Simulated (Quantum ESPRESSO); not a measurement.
# Tuning the work function of Al(100), part 2 of 8

Wanted: work-function changes of Al(100) along a row of adsorbates.

Quantum ESPRESSO 7.5; plane-wave DFT, PBE, GBRV ultrasoft pseudopotentials.

So far. Step 2 (Relaxing the ions, clean face):  On the free atoms the largest force ends at 0.016 eV/Å.

### 3. Self-consistent run, clean face

Open boundaries by another road: assume_isolated = 'esm' with bc1, the slab centred on z = 0.

clean.esm.in

```
&control
  prefix = 'clean.esm'
  outdir = './out'
  pseudo_dir = './pseudo'
  calculation = 'scf'
  tprnfor = .true.
/
&system
  ibrav = 0
  nat = 5
  ntyp = 1
  ecutwfc = 40
  ecutrho = 200
  occupations = 'smearing'
  smearing = 'mv'
  degauss = 0.02
  assume_isolated = 'esm'
  esm_bc = 'bc1'
/
&electrons
  conv_thr = 1e-07
  mixing_beta = 0.4
  electron_maxstep = 120
  mixing_mode = 'local-TF'
/
ATOMIC_SPECIES
  Al  26.9815  al_pbe_v1.uspp.F.UPF
CELL_PARAMETERS angstrom
  2.86378246380552 0.00000000000000 0.00000000000000
  0.00000000000000 2.86378246380552 0.00000000000000
  0.00000000000000 0.00000000000000 24.10000000000000
ATOMIC_POSITIONS crystal
  Al  0.000000000000 0.000000000000 -0.168049784420
  Al  0.500000000000 0.500000000000 -0.084024889239
  Al  0.000000000000 0.000000000000 -0.000000005941
  Al  0.500000000000 0.500000000000 0.084024889239
  Al  0.000000000000 0.000000000000 0.168049784420
K_POINTS automatic
  8 8 1 0 0 0
```

Run with:

```sh
$ OMP_NUM_THREADS=1 mpirun -n 4 pw.x -nk 4 -in clean.esm.in > clean.esm.out
```

The program printed:

```text
[banner, memory and clock lines left out]
Program PWSCF v.7.5 starts
[citation notice left out]

[...]
Message from routine setup:
[...]
bravais-lattice index     =            0
     lattice parameter (alat)  =       5.4118  a.u.
     unit-cell volume          =    1333.8092 (a.u.)^3
     number of atoms/cell      =            5
     number of atomic types    =            1
     number of electrons       =        15.00
     number of Kohn-Sham states=           12
     kinetic-energy cutoff     =      40.0000  Ry
     charge density cutoff     =     200.0000  Ry
     scf convergence threshold =      1.0E-07
     mixing beta               =       0.4000
     number of iterations used =            8  local-TF  mixing
     Exchange-correlation= SLA  PW   PBE  PBE
                           (   1   4   3   4   0   0   0)

     Effective Screening Medium Method
     Boundary Conditions: Vacuum-Slab-Vacuum
     total charge in unit cell        =   0.0000
     grid points for fit at edges     =        4

[...]
PseudoPot. # 1 for Al read from file:
     ./pseudo/al_pbe_v1.uspp.F.UPF
     Pseudo is Ultrasoft + core correction, Zval =  3.0
     Generated by new atomic code, or converted to UPF format
     Using radial grid of  893 points,  3 beta functions with:
                l(1) =   0
                l(2) =   1
                l(3) =   2
     Q(r) pseudized with  8 coefficients,  rinner =    0.900   0.900   0.900
                                                       0.900   0.900

     atomic species   valence    mass     pseudopotential
     Al                3.00    26.98150     Al( 1.00)

     16 Sym. Ops., with inversion, found

[...]
number of k points=    15  Marzari-Vanderbilt smearing, width (Ry)=  0.0200
[...]
Dense  grid:    63653 G-vectors     FFT dimensions: (  25,  25, 216)

     Smooth grid:    45579 G-vectors     FFT dimensions: (  24,  24, 192)

     Initial potential from superposition of free atoms

     starting charge      14.9877, renormalised to      15.0000

     negative rho (up, down):  1.646E-04 0.000E+00
     Starting wfcs are   20 randomized atomic wfcs

     per-process dynamical memory:    41.5 Mb

     Self-consistent Calculation

     iteration #  1     ecut=    40.00 Ry     beta= 0.40
     Davidson diagonalization with overlap
     ethr =  1.00E-02,  avg # of iterations =  5.0

     negative rho (up, down):  3.536E-06 0.000E+00

     total energy              =     -33.34479880 Ry
     estimated scf accuracy    <       0.20279213 Ry

     iteration #  2     ecut=    40.00 Ry     beta= 0.40
[...]
negative rho (up, down):  9.724E-08 0.000E+00

[...]
total energy              =     -33.46146215 Ry
     estimated scf accuracy    <       0.19662147 Ry

     iteration #  3     ecut=    40.00 Ry     beta= 0.40
[...]
total energy              =     -33.44390059 Ry
     estimated scf accuracy    <       0.13729118 Ry

     iteration #  4     ecut=    40.00 Ry     beta= 0.40
[...]
negative rho (up, down):  1.353E-06 0.000E+00

[...]
total energy              =     -33.45395842 Ry
     estimated scf accuracy    <       0.01162589 Ry

     iteration #  5     ecut=    40.00 Ry     beta= 0.40
[...]
negative rho (up, down):  1.130E-06 0.000E+00

[...]
total energy              =     -33.46639887 Ry
     estimated scf accuracy    <       0.00634561 Ry

     iteration #  6     ecut=    40.00 Ry     beta= 0.40
[...]
negative rho (up, down):  9.769E-06 0.000E+00

[...]
total energy              =     -33.46696920 Ry
     estimated scf accuracy    <       0.00831525 Ry

[...]
iteration # 15     ecut=    40.00 Ry     beta= 0.40
[...]
c_bands:  1 eigenvalues not converged
[...]
negative rho (up, down):  1.863E-04 0.000E+00

[...]
total energy              =     -33.46746403 Ry
     estimated scf accuracy    <       0.00000621 Ry

     iteration # 16     ecut=    40.00 Ry     beta= 0.40
[...]
negative rho (up, down):  2.060E-04 0.000E+00

[...]
total energy              =     -33.46745621 Ry
     estimated scf accuracy    <       0.00000096 Ry

     iteration # 17     ecut=    40.00 Ry     beta= 0.40
[...]
negative rho (up, down):  2.035E-04 0.000E+00

[...]
total energy              =     -33.46745925 Ry
     estimated scf accuracy    <       0.00000014 Ry

     iteration # 18     ecut=    40.00 Ry     beta= 0.40
[...]
negative rho (up, down):  2.054E-04 0.000E+00

[...]
End of self-consistent calculation

          k = 0.0000 0.0000 0.0000 (  5779 PWs)   bands (ev):

   -15.0699 -14.1596 -12.6528 -10.6886  -8.2231  -6.3708  -3.2556  -1.1985
    -0.3745   0.6607   0.6663   1.5469

          k = 0.0000 0.1250 0.0000 (  5755 PWs)   bands (ev):

   -14.7883 -13.8794 -12.3747 -10.4132  -7.9503  -6.1077  -3.0120  -1.8862
    -1.1501  -0.8538  -0.0907   0.3211

[...]
the Fermi energy is    -4.2000 ev

!    total energy              =     -33.46745913 Ry
     estimated scf accuracy    <       0.00000006 Ry
     smearing contrib. (-TS)   =      -0.00226973 Ry
     internal energy E=F+TS    =     -33.46518940 Ry

     The total energy is F=E-TS. E is the sum of the following terms:
     one-electron contribution =     631.01170557 Ry
     hartree contribution      =    -314.71459401 Ry
     xc contribution           =     -21.23379913 Ry
     ewald contribution        =    -328.52850183 Ry

     convergence has been achieved in  18 iterations

     negative rho (up, down):  2.054E-04 0.000E+00

     Forces acting on atoms (cartesian axes, Ry/au):

     atom    1 type  1   force =     0.00000000    0.00000000   -0.00034929
     atom    2 type  1   force =     0.00000000    0.00000000    0.00061627
     atom    3 type  1   force =     0.00000000    0.00000000    0.00000000
     atom    4 type  1   force =     0.00000000    0.00000000   -0.00061627
     atom    5 type  1   force =     0.00000000    0.00000000    0.00034929

     Total force =     0.001002     Total SCF correction =     0.000375
     SCF correction compared to forces is large: reduce conv_thr to get better values

[...]
```

The job ended after 18 s (4 MPI ranks of Arm Neoverse V1, shared host; peak memory 0.41 GiB; 74 s of CPU time).

This step gave:

| Quantity | Value |
| --- | --- |
| Fermi energy | -4.2 eV |
| vacuum line at the lower end of the cell, over the Fermi level | 4.200 eV |
| vacuum line at the upper end of the cell, over the Fermi level | 4.200 eV |

The potential energy, planar mean oscillates, so the rows of the table below give means over windows of 2.01 Å about each position, cut where the curve ends. Its maxima inside the range that stand out by 2 % of the span (Å: eV): -3.0: -2.06, -1.0: -2.05, 1.0: -2.05, 3.0: -2.06. Its minima: -4.0: -11.9, -2.0: -12.1, 0.0: -12.0, 2.0: -12.1, 4.0: -11.9.

Electrostatic potential energy of an electron; zero at the Fermi level. The potential energy, planar mean by z; means over each step:

```
 z (Å)  potential energy, planar mean (eV)
-11.05                                4.20
 -9.04                                4.20
 -7.03                                4.13
 -5.02                               -1.96
 -3.01                               -6.76
 -1.00                               -6.77
  1.01                               -6.77
  3.02                               -6.75
  5.03                               -1.81
  7.04                                4.14
  9.05                                4.20
 11.06                                4.20
```

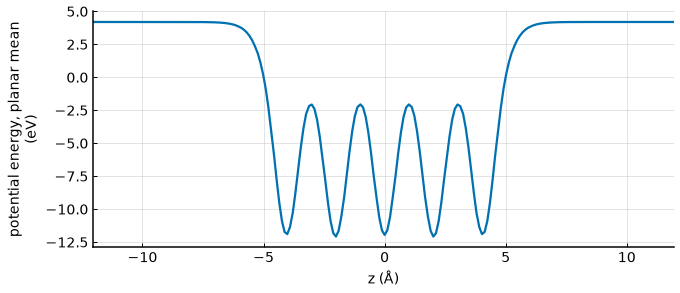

Potential energy, planar mean against z.

The vacuum levels are read from the outermost 0.7 Å of the cell on either side.

The run needed 18 iterations to bring the estimated error under 1e-07 Ry; the largest force on any atom, held or free, is 0.02 eV/Å.

Inside the slab this potential holds the local part of the pseudopotentials, which can be repulsive at the nuclei; only its value in the vacuum has a meaning of its own.

### 4. Projections on atomic orbitals, clean face

projwfc.x splits the states by atom and orbital; the spilling says how much the atomic basis misses.

clean.pdos.in

```
&projwfc
  prefix = 'clean.esm'
  outdir = './out'
  filpdos = 'clean.pdos'
  Emin = -12.2
  Emax = -0.2
  DeltaE = 0.1
  ngauss = 0
  degauss = 0.01
/
```

Run with:

```sh
$ OMP_NUM_THREADS=1 mpirun -n 4 projwfc.x -in clean.pdos.in > clean.pdos.out
```

The program printed:

```text
[banner, memory and clock lines left out]
Program PROJWFC v.7.5 starts

          URL

     ./out/clean.esm.save/

     IMPORTANT: XC functional enforced from input :
     Exchange-correlation= PBE
                           (   1   4   3   4   0   0   0)
     Any further DFT definition will be discarded
     Please, verify this is what you really want

     negative rho (up, down):  2.054E-04 0.000E+00

     Gaussian broadening (read from input): ngauss,degauss=   0    0.010000

     Calling projwave ....
     one sub-group per band group will be used

     linear algebra parallelized on   4 procs

  Problem Sizes
  natomwfc =           20
  nx       =           10
  nbnd     =           12
  nkstot   =           15
  npwx     =         1443
  nkb      =           45

     Atomic states used for projection
     (read from pseudopotential files):

     state #   1: atom   1 (Al ), wfc  1 (l=0 m= 1)
     state #   2: atom   1 (Al ), wfc  2 (l=1 m= 1)
     state #   3: atom   1 (Al ), wfc  2 (l=1 m= 2)
     state #   4: atom   1 (Al ), wfc  2 (l=1 m= 3)
     state #   5: atom   2 (Al ), wfc  1 (l=0 m= 1)
     state #   6: atom   2 (Al ), wfc  2 (l=1 m= 1)
     state #   7: atom   2 (Al ), wfc  2 (l=1 m= 2)
     state #   8: atom   2 (Al ), wfc  2 (l=1 m= 3)
     state #   9: atom   3 (Al ), wfc  1 (l=0 m= 1)
     state #  10: atom   3 (Al ), wfc  2 (l=1 m= 1)
     state #  11: atom   3 (Al ), wfc  2 (l=1 m= 2)
     state #  12: atom   3 (Al ), wfc  2 (l=1 m= 3)
     state #  13: atom   4 (Al ), wfc  1 (l=0 m= 1)
     state #  14: atom   4 (Al ), wfc  2 (l=1 m= 1)
     state #  15: atom   4 (Al ), wfc  2 (l=1 m= 2)
     state #  16: atom   4 (Al ), wfc  2 (l=1 m= 3)
     state #  17: atom   5 (Al ), wfc  1 (l=0 m= 1)
     state #  18: atom   5 (Al ), wfc  2 (l=1 m= 1)
     state #  19: atom   5 (Al ), wfc  2 (l=1 m= 2)
     state #  20: atom   5 (Al ), wfc  2 (l=1 m= 3)

[... projections of each state ...]
Lowdin Charges:

     Atom #   1: total charge =   2.9536, s =  1.0860,
     Atom #   1: total charge =   2.9536, p =  1.8676, pz=  0.5839, px=  0.6419, py=  0.6419,
     Atom #   2: total charge =   2.9410, s =  0.9168,
     Atom #   2: total charge =   2.9410, p =  2.0242, pz=  0.6680, px=  0.6781, py=  0.6781,
     Atom #   3: total charge =   2.9859, s =  0.9494,
     Atom #   3: total charge =   2.9859, p =  2.0365, pz=  0.6544, px=  0.6910, py=  0.6910,
     Atom #   4: total charge =   2.9410, s =  0.9168,
     Atom #   4: total charge =   2.9410, p =  2.0242, pz=  0.6680, px=  0.6781, py=  0.6781,
     Atom #   5: total charge =   2.9536, s =  1.0860,
     Atom #   5: total charge =   2.9536, p =  1.8676, pz=  0.5839, px=  0.6419, py=  0.6419,
     Spilling Parameter:   0.0150

Note: The following floating-point exceptions are signalling: IEEE_DIVIDE_BY_ZERO IEEE_UNDERFLOW_FLAG
Note: The following floating-point exceptions are signalling: IEEE_DIVIDE_BY_ZERO IEEE_UNDERFLOW_FLAG
Note: The following floating-point exceptions are signalling: IEEE_DIVIDE_BY_ZERO IEEE_UNDERFLOW_FLAG
Note: The following floating-point exceptions are signalling: IEEE_DIVIDE_BY_ZERO IEEE_UNDERFLOW_FLAG
```

Wall time 0.74 s (4 MPI ranks); peak memory 0.1 GiB; 2.7 s of CPU time.

Numbers from this step:

```
spilling of the projection : 0.015
```

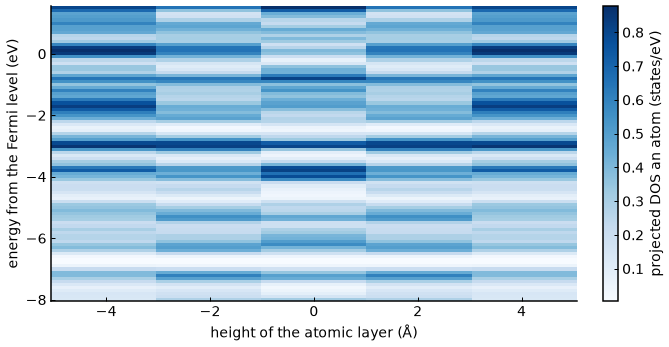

Projected DOS an atom over height of the atomic layer and energy from the Fermi level. Columns are the atomic layers from the bottom up.

The atomic orbitals miss 1.5 % of the occupied states; for empty states the projections can miss much more.

[end of part 2 of 8]

[Logs are printed without paths, hosts, clocks, repeated set-up lines and the standing remarks that a program may print on its own settings, such as how far it seeks lower states.]

[Hosts, paths, dates, database ids (printed as entryN), source tags and the programs' standing remarks are cut or masked in the printed files.]

[Maps of the electrostatic potential energy from the unnamed code leave out the sawtooth potential of an applied field or a dipole correction, so their vacuum need not be flat; planar profiles and work functions include it.]
